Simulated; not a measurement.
Single-point calculation of Te

Te (Im-3m, 1 atom in the cell), computed with DFT, PBE, PAW with the program's default frozen-core files, scalar-relativistic, no spin polarisation.

Its volume is 0.42 times that of the source entry. It belongs to a series of runs on one base structure; here: volume scaled by 0.424, to set the pressure.

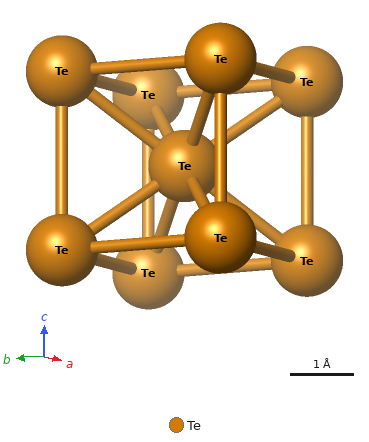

The structure as given in the input (ball-and-stick view of the cell 2 times as large as that of the calculation, set on its symmetry axes, seen at an oblique angle).

**Input**
```yaml
crystal:
  lattice:
    - [-1.4458244817, 1.4458244817, 1.4458244817]
    - [1.4458244817, -1.4458244817, 1.4458244817]
    - [1.4458244817, 1.4458244817, -1.4458244817]
  atoms:
    - { symbol: Te, position: [0.0, 0.0, 0.0] }
kpoints:
  mp_grid: { grid: [18, 18, 18] }
scf:
  occupations: { method: fermi_dirac, width: 0.08 }
hamiltonian:
  xc: pbe
  pseudopotentials: { kind: paw }
output:
  forces: true
  stress: true
  eigenvalues: true
```

Hardware: 1 thread of AMD EPYC (Zen 3), 32 GiB of memory available, shared host.

Run as:
```bash
dft run input.yaml --threads 1 --pin off --max-ram 3584MiB --backend cpu --events-out ev --progress --plain --runs-dir out
```

**Log**
```
Engine: dft, x86_64-unknown-linux-gnu
Pseudopotentials: kind: paw
Pseudopotential: Te, paw, valence charge 16, recommended cutoff 420 eV (normal), Te.paw
Functional definition: PBE
  parameter kappa = 0.804
  parameter beta = 0.06672455060314922
  exchange = pbe_x(kappa = kappa, mu = beta*pi^2/3)
  correlation = pbe_c(beta = beta)
Crystal: 1 atoms, lattice volume = 12.089 Å³
Basis set: ecut = 420 eV, 225 PW (Γ), exchange–correlation on 36×36×36 points (8 copies of the dense FFT grid, shifted against one another)
Bands: 12, of which v1, the nominal top of the filled ones, is band 8 counted from 1 (7 counted from 0)
Symmetry: 48 space group operations
Space group: Im-3m (ITA 229), of the structure as read, at distance tolerance 2.3e-5 Å
k-points: 195 of 5832
Non-local potential: Te, projectors of the file, l = 0: 2, l = 1: 2, l = 2: 2, l = 3: 2
PAW form: soft (Blöchl's): semilocal exchange-correlation on the pseudo side does not see the compensation charge
PAW one-centre angular grid: Te, 590 points (default); XC on 64 Gauss nodes
Initial density: superposition of atomic densities (neutral atoms: chi_scale 0, normalization atom), corrected by the library's trained network
Initial wavefunctions: pseudopotential atomic-orbital guess
Functional: x = pbe(κ = 0.804, μ = 0.2195149727645171), c = pbe(β = 0.06672455060314922)
SCF iter   1: F=—  HF=-6971.733050 eV  |F-HF|=—  |Δ(HF+E_count)|=         —  Δρ=1.70e-2  dr2=2.74e-2  ethr=1.77e-3  ⟨swp⟩=5.6  Hψ=14678  notcnv=0
preconditioner: auto → none  [metal: Δε(μ)=0.024 eV  Ē_g=36.986 eV  σ=0.080 eV  W_gap=0.08  n_scr=0 (ndim 8)  ℏωp=42.7 eV  f_vac=0.000  D(μ)=0.38/eV (n_scr^D=0)]
SCF iter   2: F=—  HF=-6971.716998 eV  |F-HF|=—  |Δ(HF+E_count)|=   1.61e-2  Δρ=5.47e-3  dr2=2.58e-3  ethr=1.71e-4  ⟨swp⟩=2.8  Hψ=5771  notcnv=0  defer=35
SCF iter   3: F=—  HF=-6971.715584 eV  |F-HF|=—  |Δ(HF+E_count)|=   1.41e-3  Δρ=7.91e-4  dr2=2.97e-5  ethr=1.61e-5  ⟨swp⟩=2.8  Hψ=3747  notcnv=0  defer=35
SCF iter   4: F=—  HF=-6971.715548 eV  |F-HF|=—  |Δ(HF+E_count)|=   3.60e-5  Δρ=1.15e-4  dr2=8.11e-7  ethr=1.85e-7  ⟨swp⟩=2.0  Hψ=3790  notcnv=0  defer=35
iter 5 did not close the SCF: its close was put off for the readings that it lacked (scf_convergence_deferred on its scf_iter line)
SCF iter   5: F=-6971.715547 eV  HF=-6971.715547 eV  |F-HF|=6.10e-8  |Δ(HF+E_count)|=   5.22e-7  Δρ=2.18e-5  dr2=4.17e-8  ethr=5.07e-9  ⟨swp⟩=2.0  Hψ=3873  notcnv=0  defer=35
SCF iter   6: F=-6971.715547 eV  HF=-6971.715547 eV  |F-HF|=4.97e-10  |Δ(HF+E_count)|=   3.66e-8  Δρ=2.13e-6  dr2=3.84e-10  ethr=2.60e-10  ⟨swp⟩=2.9  Hψ=8874  notcnv=0
SCF 1 converged in 6 iterations: F = -6971.715547 eV  dr2 = 3.84e-10
  greatest PAW one-centre occupation: 1.000 electrons in one spin orbital (limit 2), on the Te atom at site 0 (counted from 0), in its partial waves of l = 2
```

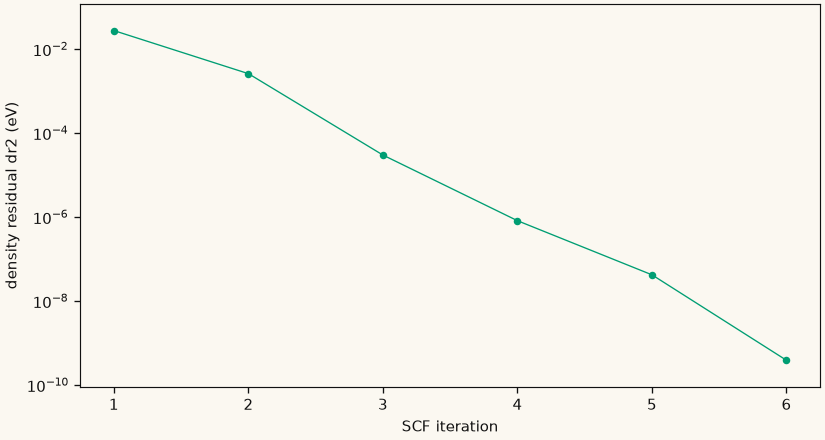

Convergence of the self-consistent field: density residual dr2 against the SCF iteration. The residual falls at every step.

```
SCF converged after 6 iterations
Free energy (F): -6971.715547 eV
Harris-Foulkes:  -6971.715547 eV  (|F-HF|=4.97e-10)
Internal energy: -6971.707583 eV  (E = F + TS)
E sigma→0 (E₀):  -6971.711565 eV
Entropy (-TS):   -0.007964 eV (-7.964 meV/atom)
Fermi energy:    33.372183 eV
--- Per-component energies (eV) ---
  E_band       = 79.066218
  E_kinetic    = 209.373592
  E_local      = -185.530828  (includes V_loc(G=0)·N_el)
  E_nonlocal   = -307.959584
  E_hartree    = 431.152273
  E_xc         = -135.497169
  E_vxc        = -119.122674  (∫ρ·V_xc dr)
  E_paw        = -4663.576119  (= ΣΔE_a)
  E_vpaw       = -379.997766  (= ΣTr[D̂ρ^β])
  E_aug_tail   = -0.000233  (compensation charges beyond the density's cutoff)
  E_ewald      = -2319.669516
  E_smearing   = -0.007964  (= −TS)
  E_closure    = 0.000000  (closes the sum)
  Σ components = -6971.715547   (vs F -6971.715547, Δ=0.00e0)
--- Forces (eV/Å), atoms counted from 1 ---
  atom   1  Te     0.00000000    -0.00000000     0.00000000
  max |Σ_I F_I| component: 3.29e-32 eV/Å
--- Stress (GPa, compression-positive) ---
      340.811909       0.000000      -0.000000
        0.000000     340.811909       0.000000
       -0.000000       0.000000     340.811909
  P = ⅓ Tr σ = 340.8119 GPa (3408.119 kbar)
--- Band table (eV; the first three rows and the last of 195) ---
  k-point 0: bands = ["-6.5174", "-6.5174", "-6.5174", "-5.9705", "-5.9705", "8.2327", "42.3076", "42.3076", "42.3076", "44.2959", "44.2959", "44.2959"]
  k-point 1: bands = ["-6.5233", "-6.5101", "-6.4921", "-5.9771", "-5.9710", "8.3560", "41.3715", "42.1553", "42.1639", "43.3489", "43.3507", "43.9022"]
  k-point 2: bands = ["-6.5404", "-6.4908", "-6.4191", "-5.9953", "-5.9725", "8.7272", "38.6302", "41.3435", "41.6355", "41.7820", "42.7757", "43.7931"]
  k-point 194: bands = ["-6.6487", "-6.6487", "-5.7225", "-5.7225", "-5.7225", "25.9015", "25.9015", "25.9015", "29.3770", "32.0191", "32.0191", "49.6783"]
```

**Results in brief**

```json
{"quantity": "outcome", "value": "converged"}
{"quantity": "space group (tolerance 0.01 Å)", "value": "Im-3m (229)"}
{"quantity": "electrons treated", "value": "16"}
{"quantity": "free energy", "value": "−6971.7155 eV"}
{"quantity": "Fermi energy", "value": "33.372 eV"}
{"quantity": "pressure", "value": "340.81 GPa"}
{"quantity": "largest force (length of the vector)", "value": "under 0.001 eV/Å"}
{"quantity": "wall time", "value": "1.6 s"}
{"quantity": "peak memory", "value": "0.35 GiB"}
```

**Notes**

The cell is under a pressure of 341 GPa at this level, so it is not at its equilibrium volume.
